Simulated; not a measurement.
# Optical response of TlSbO2 (model structure)

What colour and refractive index does TlSbO2 (model structure) have at this level of theory? The structure is a model built here, which may or may not match a known phase. It was built so: All Bi replaced by Sb and S replaced by O in the R-3m structure of TlBiS2.

Main program and level: unnamed code; DFT, PBE, plane-wave PAW, default files, scalar-relativistic, independent-particle optical response without local fields.

## (1) Set-up

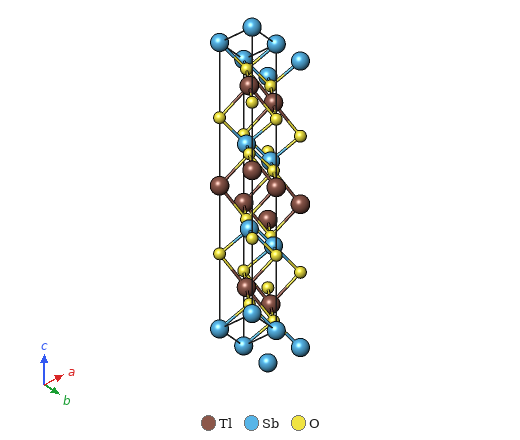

The cell as given, from a free direction (thallium brown, antimony blue, oxygen yellow). 1×2×1 cells are drawn. This picture shows the conventional cell, with its axes. Bonds to atoms that aren't drawn are left out. Some periodic images of atoms are drawn too.

## (2) Relaxation

Spectra hang on bond lengths, so the cell is first brought to its minimum.

This step: DFT, PBE, plane-wave PAW, default files, scalar-relativistic, relaxation.

Contents of input.yaml:

```yaml
crystal:
  lattice:
    - [1.73261558, 1.00032607, 6.15575772]
    - [-1.73261558, 1.00032607, 6.15575772]
    - [0.0, -2.00065214, 6.15575772]
  atoms:
    - { symbol: Tl, position: [0.5, 0.5, 0.5] }
    - { symbol: Sb, position: [0.0, 0.0, 0.0] }
    - { symbol: O, position: [0.7376, 0.7376, 0.7376] }
    - { symbol: O, position: [0.2624, 0.2624, 0.2624] }
kpoints:
  mp_grid: { grid: [8, 8, 8] }
scf:
  occupations: { method: fermi_dirac, width: 0.05 }
hamiltonian:
  xc: pbe
  pseudopotentials: { kind: paw }
output:
  forces: true
  stress: true
relax:
  f_tol: 0.02
  max_steps: 50
  cell: {}
```

On the command line:

```
$ dft run input.yaml --threads 4 --pin off --max-ram 8192MiB --backend cpu --events-out ev --progress --plain --runs-dir out
```

Numbers of over 12 decimals in the logs are rounded to 6 here.

The program printed:

```text
basis.fft_grid_basis auto: the FFT boxes are laid along the combinations [[1, 0, -1], [0, 1, -1], [0, 0, 1]] of the cell's own vectors, 3.465, 3.465 and 6.473 Å long. The dense box has 24×24×45 points. Along the cell's own vectors, as sized, it would have 45×45×45, 3.52 times as many. Of the 12 symmetry operations that the crystal satisfies within crystal.symmetry.tolerance (time reversal apart; of a slab, those that [...]
Engine: dft, x86_64-unknown-linux-gnu
Pseudopotentials: kind: paw
Pseudopotential: Tl, paw, valence charge 13, recommended cutoff 420 eV (normal), Tl.paw
Pseudopotential: Sb, paw, valence charge 15, recommended cutoff 420 eV (normal), Sb.paw
Pseudopotential: O, paw, valence charge 6, recommended cutoff 420 eV (normal), O.paw
Functional definition: PBE
  parameter kappa = 0.804
  parameter beta = 0.066725
  exchange = pbe_x(kappa = kappa, mu = beta*pi^2/3)
  correlation = pbe_c(beta = beta)
Crystal: 4 atoms, lattice volume = 64.014 Å³
Basis set: ecut = 420 eV, 1257 PW (Γ), FFT grids on a1−a3, a2−a3, a3, exchange–correlation on 48×48×90 points (8 copies of the dense FFT grid, shifted against one another)
Bands: 24, of which v1, the nominal top of the filled ones, is band 20 counted from 1 (19 counted from 0)
Symmetry: 12 space group operations
Space group: R-3m (ITA 166), of the structure as read, at distance tolerance 4.0e-5 Å
k-points: 65 of 512
Non-local potential: Tl, projectors of the file, l = 0: 2, l = 1: 2, l = 2: 2, l = 3: 1
Non-local potential: Sb, projectors of the file, l = 0: 2, l = 1: 2, l = 2: 2, l = 3: 2
Non-local potential: O, projectors of the file, l = 0: 2, l = 1: 2, l = 2: 1
PAW form: soft (Blöchl's): semilocal exchange-correlation on the pseudo side does not see the compensation charge
PAW one-centre angular grid: Tl, 590 points (default); XC on 64 Gauss nodes
PAW one-centre angular grid: Sb, 590 points (default); XC on 64 Gauss nodes
PAW one-centre angular grid: O, 110 points (default); XC on 64 Gauss nodes
Initial density: superposition of atomic densities (neutral atoms: chi_scale 0, normalization atom), corrected by the library's trained network
Initial wavefunctions: pseudopotential atomic-orbital guess
Functional: x = pbe(κ = 0.804, μ = 0.219515), c = pbe(β = 0.066725)
SCF iter   1: F=—  HF=-19061.225400 eV  |F-HF|=—  |Δ(HF+E_count)|=         —  Δρ=2.97e-3  dr2=8.25e-3  ethr=1.77e-3  ⟨swp⟩=6.2  Hψ=7672  notcnv=0
preconditioner: auto → Resta (q_TF=auto, 2.523 Å⁻¹)  ε∞=5.7  [insulator: Δε(μ)=0.360 eV  Ē_g=11.687 eV  σ=0.050 eV  W_gap=0.95  n_scr=22 (ndim 8)  ℏωp=25.4 eV  f_vac=0.000  D(μ)=0.03/eV (n_scr^D=0)  ε∞_Penn≈5.7]
SCF iter   2: F=—  HF=-19061.224163 eV  |F-HF|=—  |Δ(HF+E_count)|=   1.24e-3  Δρ=1.55e-3  dr2=2.42e-3  ethr=2.06e-5  ⟨swp⟩=2.1  Hψ=2626  notcnv=0
SCF iter   3: F=—  HF=-19061.223895 eV  |F-HF|=—  |Δ(HF+E_count)|=   2.68e-4  Δρ=4.08e-4  dr2=1.25e-4  ethr=6.04e-6  ⟨swp⟩=2.3  Hψ=2209  notcnv=0
SCF iter   4: F=—  HF=-19061.223858 eV  |F-HF|=—  |Δ(HF+E_count)|=   3.73e-5  Δρ=1.36e-4  dr2=9.44e-6  ethr=3.13e-7  ⟨swp⟩=2.0  Hψ=2858  notcnv=0
SCF iter   5: F=—  HF=-19061.223868 eV  |F-HF|=—  |Δ(HF+E_count)|=   1.03e-5  Δρ=1.94e-5  dr2=2.97e-7  ethr=2.36e-8  ⟨swp⟩=2.0  Hψ=2862  notcnv=0
SCF iter   6: F=-19061.223868 eV  HF=-19061.223868 eV  |F-HF|=2.36e-10  |Δ(HF+E_count)|=   2.98e-8  Δρ=4.69e-6  dr2=1.88e-8  ethr=2.50e-10  ⟨swp⟩=4.4  Hψ=5449  notcnv=0
SCF 1 converged in 6 iterations: F = -19061.223868 eV  dr2 = 1.88e-8
  greatest PAW one-centre occupation: 0.997 electrons in one spin orbital (limit 2), on the Sb atom at site 1 (counted from 0), in its partial waves of l = 2
relax step   1: F+E_penalty+E_count = -19061.22386787 eV  Δ(F+E_penalty+E_count) = +0.000e0 eV  max|allowed force component| = 1.067e0 eV/Å  Δτ_max = 0.0000 Å  P = +8.324 GPa  Ω = 64.014 Å³  (6 SCF iters, dr2 threshold 1.00e-7 eV, accepted)
Crystal: 4 atoms, lattice volume = 72.802 Å³
Basis set: ecut = 420 eV, 1419 PW (Γ), FFT grids on a1−a3, a2−a3, a3, exchange–correlation on 48×48×90 points (8 copies of the dense FFT grid, shifted against one another)
Initial density: handed on by an earlier stage of this run
Initial wavefunctions: those handed on with the density
iter 1 solved again at ethr=3.40e-4 eV; its pass at ethr=3.10e-3 eV (dr2=1.36e-1 eV) is discarded
SCF iter   1: F=—  HF=-19061.565141 eV  |F-HF|=—  |Δ(HF+E_count)|=         —  Δρ=1.55e-2  dr2=1.39e-1  ethr=3.40e-4  ⟨swp⟩=1.0  Hψ=9233  notcnv=0
preconditioner: auto → Resta (q_TF=auto, 2.469 Å⁻¹)  ε∞=5.4  [insulator: Δε(μ)=0.164 eV  Ē_g=11.422 eV  σ=0.050 eV  W_gap=0.64  n_scr=22 (ndim 8)  ℏωp=23.8 eV  f_vac=0.002  D(μ)=0.37/eV (n_scr^D=0)  ε∞_Penn≈5.4]
SCF iter   2: F=—  HF=-19061.538542 eV  |F-HF|=—  |Δ(HF+E_count)|=   2.66e-2  Δρ=6.90e-3  dr2=3.31e-2  ethr=3.40e-4  ⟨swp⟩=2.0  Hψ=1811  notcnv=0
preconditioner: auto → Kerker (q_TF=auto, 2.469 Å⁻¹)  [metal: Δε(μ)=0.118 eV  Ē_g=11.434 eV  σ=0.050 eV  W_gap=0.48  n_scr=22 (ndim 8)  ℏωp=23.8 eV  f_vac=0.001  D(μ)=0.45/eV (n_scr^D=2)]
SCF iter   3: F=—  HF=-19061.532383 eV  |F-HF|=—  |Δ(HF+E_count)|=   6.16e-3  Δρ=1.34e-3  dr2=2.38e-3  ethr=8.26e-5  ⟨swp⟩=2.2  Hψ=2624  notcnv=0
SCF iter   4: F=—  HF=-19061.532150 eV  |F-HF|=—  |Δ(HF+E_count)|=   2.33e-4  Δρ=3.32e-4  dr2=2.67e-4  ethr=5.94e-6  ⟨swp⟩=2.4  Hψ=2666  notcnv=0
SCF iter   5: F=—  HF=-19061.532104 eV  |F-HF|=—  |Δ(HF+E_count)|=   4.58e-5  Δρ=1.12e-4  dr2=2.23e-5  ethr=6.68e-7  ⟨swp⟩=2.0  Hψ=2047  notcnv=0
SCF iter   6: F=—  HF=-19061.532103 eV  |F-HF|=—  |Δ(HF+E_count)|=   8.82e-7  Δρ=3.85e-5  dr2=1.92e-6  ethr=5.58e-8  ⟨swp⟩=2.0  Hψ=2062  notcnv=0
SCF iter   7: F=-19061.532103 eV  HF=-19061.532103 eV  |F-HF|=7.03e-8  |Δ(HF+E_count)|=   3.00e-7  Δρ=1.30e-5  dr2=2.64e-7  ethr=1.00e-9  ⟨swp⟩=4.7  Hψ=5558  notcnv=0
SCF 2 converged in 7 iterations: F = -19061.532103 eV  dr2 = 2.64e-7
relax step   2: F+E_penalty+E_count = -19061.53210277 eV  Δ(F+E_penalty+E_count) = -3.082e-1 eV  max|allowed force component| = 4.405e-2 eV/Å  Δτ_max = 0.1958 Å  P = -2.401 GPa  Ω = 72.802 Å³  energy of the carried Pulay correction = -2.106e-2 eV  (7 SCF iters, dr2 threshold 4.00e-7 eV, accepted)
Crystal: 4 atoms, lattice volume = 71.117 Å³
Basis set: ecut = 420 eV, 1371 PW (Γ), FFT grids on a1−a3, a2−a3, a3, exchange–correlation on 48×48×90 points (8 copies of the dense FFT grid, shifted against one another)
iter 1 solved again at ethr=1.78e-5 eV; its pass at ethr=3.10e-3 eV (dr2=7.13e-3 eV) is discarded
SCF iter   1: F=—  HF=-19061.560639 eV  |F-HF|=—  |Δ(HF+E_count)|=         —  Δρ=1.54e-3  dr2=7.21e-3  ethr=1.78e-5  ⟨swp⟩=1.9  Hψ=9167  notcnv=0
preconditioner: auto → Kerker (q_TF=auto, 2.479 Å⁻¹)  [metal: Δε(μ)=0.114 eV  Ē_g=11.633 eV  σ=0.050 eV  W_gap=0.46  n_scr=22 (ndim 8)  ℏωp=24.1 eV  f_vac=0.000  D(μ)=0.62/eV (n_scr^D=2)]
SCF iter   2: F=—  HF=-19061.560042 eV  |F-HF|=—  |Δ(HF+E_count)|=   5.97e-4  Δρ=1.10e-3  dr2=4.68e-3  ethr=1.78e-5  ⟨swp⟩=1.0  Hψ=1560  notcnv=0
SCF iter   3: F=—  HF=-19061.559044 eV  |F-HF|=—  |Δ(HF+E_count)|=   9.98e-4  Δρ=3.85e-4  dr2=7.57e-4  ethr=1.17e-5  ⟨swp⟩=1.1  Hψ=1566  notcnv=0
SCF iter   4: F=—  HF=-19061.558881 eV  |F-HF|=—  |Δ(HF+E_count)|=   1.63e-4  Δρ=1.07e-4  dr2=1.01e-5  ethr=1.89e-6  ⟨swp⟩=2.0  Hψ=1976  notcnv=0
SCF iter   5: F=—  HF=-19061.558844 eV  |F-HF|=—  |Δ(HF+E_count)|=   3.72e-5  Δρ=3.24e-5  dr2=7.91e-7  ethr=2.52e-8  ⟨swp⟩=2.2  Hψ=2207  notcnv=0
SCF iter   6: F=-19061.558845 eV  HF=-19061.558845 eV  |F-HF|=7.97e-10  |Δ(HF+E_count)|=   4.89e-7  Δρ=7.77e-6  dr2=4.37e-8  ethr=1.00e-9  ⟨swp⟩=4.8  Hψ=5561  notcnv=0
SCF 3 converged in 6 iterations: F = -19061.558845 eV  dr2 = 4.37e-8
relax step   3: F+E_penalty+E_count = -19061.55884453 eV  Δ(F+E_penalty+E_count) = -2.674e-2 eV  max|allowed force component| = 2.736e-2 eV/Å  Δτ_max = 0.0009 Å  P = -0.161 GPa  Ω = 71.117 Å³  energy of the carried Pulay correction = -1.723e-2 eV  (6 SCF iters, dr2 threshold 4.00e-7 eV, accepted)
[...]
relax step   4: F+E_penalty+E_count = -19061.56010690 eV  Δ(F+E_penalty+E_count) = -1.262e-3 eV  max|allowed force component| = 5.044e-3 eV/Å  Δτ_max = 0.0046 Å  P = +0.025 GPa  Ω = 70.940 Å³  energy of the carried Pulay correction = -1.682e-2 eV  (6 SCF iters, dr2 threshold 2.92e-7 eV, accepted)
[...]
relax step   5: F+E_penalty+E_count = -19061.59089280 eV  Δ(F+E_penalty+E_count) = -3.079e-2 eV  max|allowed force component| = 5.934e-3 eV/Å  Δτ_max = 0.0000 Å  P = +0.631 GPa  Ω = 70.940 Å³  stress off target by 9.23e-1 GPa  SCF on the basis re-selected at this cell (its energy is not comparable with the rows above)  (7 SCF iters)
[...]
relax step   6: F+E_penalty+E_count = -19061.59135654 eV  Δ(F+E_penalty+E_count) = -4.637e-4 eV  max|allowed force component| = 1.189e-2 eV/Å  Δτ_max = 0.0021 Å  P = +0.104 GPa  Ω = 71.430 Å³  energy of the carried Pulay correction = -1.200e-3 eV  (6 SCF iters, dr2 threshold 4.00e-7 eV, accepted)
[...]
relax step   7: F+E_penalty+E_count = -19061.59110851 eV  Δ(F+E_penalty+E_count) = +2.480e-4 eV  max|allowed force component| = 2.375e-3 eV/Å  Δτ_max = 0.0035 Å  P = -0.012 GPa  Ω = 71.587 Å³  energy of the carried Pulay correction = -1.598e-3 eV  (6 SCF iters, dr2 threshold 8.75e-8 eV, accepted)
iter 1 solved again at ethr=3.68e-8 eV; its pass at ethr=3.10e-3 eV (dr2=1.47e-5 eV) is discarded
SCF iter   1: F=—  HF=-19061.592757 eV  |F-HF|=—  |Δ(HF+E_count)|=         —  Δρ=8.52e-5  dr2=6.02e-7  ethr=3.68e-8  ⟨swp⟩=3.3  Hψ=12359  notcnv=0
SCF iter   2: F=—  HF=-19061.592771 eV  |F-HF|=—  |Δ(HF+E_count)|=   1.40e-5  Δρ=4.22e-5  dr2=1.17e-7  ethr=1.51e-9  ⟨swp⟩=2.0  Hψ=2115  notcnv=0
SCF iter   3: F=—  HF=-19061.592776 eV  |F-HF|=—  |Δ(HF+E_count)|=   5.17e-6  Δρ=6.09e-6  dr2=7.57e-9  ethr=2.92e-10  ⟨swp⟩=2.0  Hψ=2537  notcnv=0
SCF iter   4: F=—  HF=-19061.592776 eV  |F-HF|=—  |Δ(HF+E_count)|=   6.87e-8  Δρ=3.55e-7  dr2=2.15e-10  ethr=1.89e-11  ⟨swp⟩=2.0  Hψ=2534  notcnv=0
SCF iter   5: F=—  HF=-19061.592776 eV  |F-HF|=—  |Δ(HF+E_count)|=  9.09e-11  Δρ=1.34e-7  dr2=6.31e-11  ethr=1.00e-12  ⟨swp⟩=1.0  Hψ=1562  notcnv=0
SCF iter   6: F=-19061.592776 eV  HF=-19061.592776 eV  |F-HF|=3.64e-12  |Δ(HF+E_count)|=  1.09e-11  Δρ=3.00e-8  dr2=2.11e-12  ethr=1.00e-12  ⟨swp⟩=4.6  Hψ=5161  notcnv=0
SCF 8 converged in 6 iterations: F = -19061.592776 eV  dr2 = 2.11e-12
relax step   8: F+E_penalty+E_count = -19061.59277632 eV  Δ(F+E_penalty+E_count) = -1.668e-3 eV  max|allowed force component| = 2.527e-3 eV/Å  Δτ_max = 0.0000 Å  P = -0.002 GPa  Ω = 71.587 Å³  stress off target by 4.54e-2 GPa  SCF on the basis re-selected at this cell (its energy is not comparable with the rows above)  (6 SCF iters)
basis re-selected at this cell: Δ(F+E_penalty+E_count) = -1.668e-3 eV, ΔP = +0.010 GPa vs the last step (what re-selecting the basis moved, of the pressure what is left beyond the Pulay correction that the steps carried, after the strain that the cell walked since its last selection, with what the two solves' SCF thresholds leave and, on support functions, any second-order correction that the steps lacked; it is no m [...]
SCF converged after 6 iterations
Free energy (F): -19061.592776 eV
Harris-Foulkes:  -19061.592776 eV  (|F-HF|=3.64e-12)
Internal energy: -19061.586985 eV  (E = F + TS)
E sigma→0 (E₀):  -19061.589881 eV
Entropy (-TS):   -0.005792 eV (-1.448 meV/atom)
Fermi energy:    9.748071 eV
--- Per-component energies (eV) ---
  E_band       = -153.857684
  E_kinetic    = 884.742819
  E_local      = -3095.056126  (includes V_loc(G=0)·N_el)
  E_nonlocal   = 774.270983
  E_hartree    = 1268.946131
  E_xc         = -517.146959
  E_vxc        = -426.652005  (∫ρ·V_xc dr)
  E_paw        = -15049.709897  (= ΣΔE_a)
  E_vpaw       = -829.060366  (= ΣTr[D̂ρ^β])
  E_aug_tail   = 0.004741  (compensation charges beyond the density's cutoff)
  E_ewald      = -3327.638676
  E_smearing   = -0.005792  (= −TS)
  E_closure    = 0.000000  (closes the sum)
  Σ components = -19061.592776   (vs F -19061.592776, Δ=0.00e0)
--- Forces (eV/Å), atoms counted from 1 ---
  atom   1  Tl     0.00000000     0.00000000     0.00000000
  atom   2  Sb    -0.00000000     0.00000000     0.00000000
  atom   3  O      0.00000000    -0.00000000    -0.00252651
  atom   4  O     -0.00000000     0.00000000     0.00252651
  max |Σ_I F_I| component: 4.63e-18 eV/Å
--- Stress (GPa, compression-positive) ---
       -0.025715      -0.000000       0.000000
       -0.000000      -0.025715       0.000000
        0.000000       0.000000       0.045377
  P = ⅓ Tr σ = -0.0020 GPa (-0.020 kbar)
--- Relaxed structure (6 steps of the walk, 6 accepted, 2 SCFs on fresh bases) ---
  F+E_penalty+E_count = -19061.59277632 eV   max|allowed force component| = 2.527e-3 eV/Å   (the final SCF, on the basis selected at the relaxed cell)
  cell:  # Å, volume = 71.5867 Å³
    - [1.773222, 1.023770, 6.572272]
    - [-1.773222, 1.023770, 6.572272]
    - [0, -2.047541, 6.572272]
  atoms:
    - { symbol: Tl, position: [0.500000, 0.500000, 0.500000] }
    - { symbol: Sb, position: [0, 0, 0] }
    - { symbol: O, position: [0.726992, 0.726992, 0.726992] }
    - { symbol: O, position: [0.273008, 0.273008, 0.273008] }
```

The job ended after 12 s (4 threads of Intel Xeon Platinum 8488C (Sapphire Rapids), shared host; peak memory 0.53 GiB).

Relaxation path:

| step | energy less that of the first step (eV) | largest force component (eV/Å) | pressure (GPa) | volume (Å³) |
| --- | --- | --- | --- | --- |
| 1 | 0.0000 | 1.0669 | 8.32 | 64.01 |
| 2 | -0.3082 | 0.0440 | -2.40 | 72.80 |
| 3 | -0.3350 | 0.0274 | -0.16 | 71.12 |
| 4 | -0.3362 | 0.0050 | 0.02 | 70.94 |
| 5* | -0.3670 | 0.0059 | 0.63 | 70.94 |
| 6 | -0.3675 | 0.0119 | 0.10 | 71.43 |
| 7 | -0.3672 | 0.0024 | -0.01 | 71.59 |
| 8* | -0.3689 | 0.0025 | 0.00 | 71.59 |

Relaxation steps marked * repeat the geometry before them on a plane-wave basis chosen anew for their cell, so energy and pressure can jump there.

The run keeps the 12 symmetry operations that it works with, so distortions that break them were not tested.

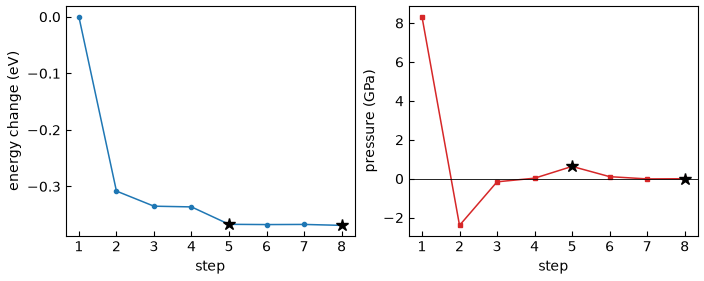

Energy and pressure along the relaxation. Stars mark steps on a basis chosen anew.

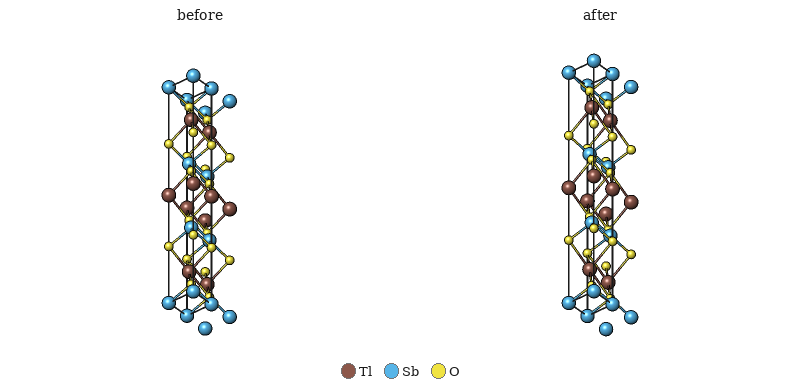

Before and after, at one scale. Bonds to atoms that aren't drawn are left out.

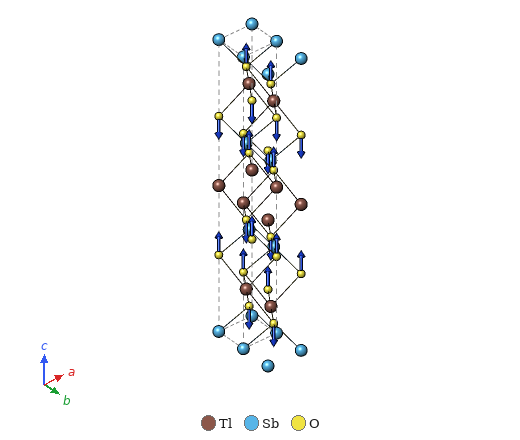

Displacements in the relaxation, exaggerated, measured against the changing cell; the longest in the cell stands for 0.21 Å. Bonds to atoms that aren't drawn are left out. 1×2×1 conventional cells are drawn. Some periodic images of atoms are drawn too.

| conventional cell, symmetrised | before | after | change |
| --- | --- | --- | --- |
| a (Å) | 3.465 | 3.546 | +2.3 % |
| b (Å) | 3.465 | 3.546 | +2.3 % |
| c (Å) | 18.467 | 19.717 | +6.8 % |
| volume (Å³/atom) | 16.00 | 17.90 | +11.8 % |

The atoms that moved most (Å, as changes of fractional coordinates times the final cell):

| atom | dx | dy | dz | length |
| --- | --- | --- | --- | --- |
| O3 | 0.000 | 0.000 | -0.209 | 0.209 |
| O4 | 0.000 | 0.000 | 0.209 | 0.209 |

The relaxed structure:

```xyz
4
Lattice="1.7732 1.0238 6.5723 -1.7732 1.0238 6.5723 0.0000 -2.0475 6.5723" Properties=species:S:1:pos:R:3 pbc="T T T"
Tl    0.0000    0.0000    9.8584
Sb    0.0000    0.0000    0.0000
O     0.0000    0.0000   14.3340
O     0.0000    0.0000    5.3829
```

The relaxation ends with a largest force component of 0.0025 eV/Å and a pressure of 0.00 GPa.

(Part 1 of 2 ends here.)

[Logs are printed without paths, hosts, clocks, repeated set-up lines and the standing remarks that a program may print on its own settings, such as how far it seeks lower states.]

[Hosts, paths, dates, database ids (printed as entryN), source tags and the programs' standing remarks are cut or masked in the printed files.]
